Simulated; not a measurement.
# Phonon sideband, S = 44.5

A model of a colour centre with displaced harmonic modes; the modes are chosen for illustration and stand for no material. The left panel shows one vibration and how strongly an electronic transition excites it, the right one the spectrum that follows at 150 K. The transition without any vibration lies at 3.882 eV (dashed).

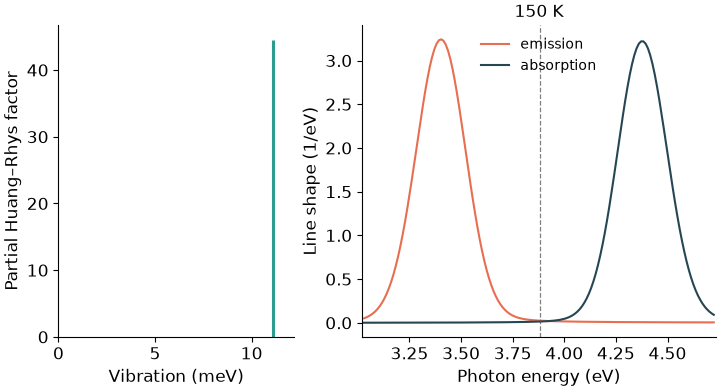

The Huang–Rhys factor is 44.50, the mean number of quanta that the transition leaves behind at low temperature, and the relaxation energy 0.49 eV. At absolute zero the zero-phonon line has a share exp(−44.50) = 4.7 × 10⁻²⁰ of the line shape, before the factor of the photon energy that emission and absorption add, so the spectrum is all sideband. Emission peaks at 3.404 eV and absorption at 4.383 eV, on either side of the zero-phonon line.

Unless a measurement is named, the values are calculated.

Cost of the run (sum-sidebands (post-processing)): 0.15 s of wall time on 1 thread of Arm Neoverse V1, shared host.
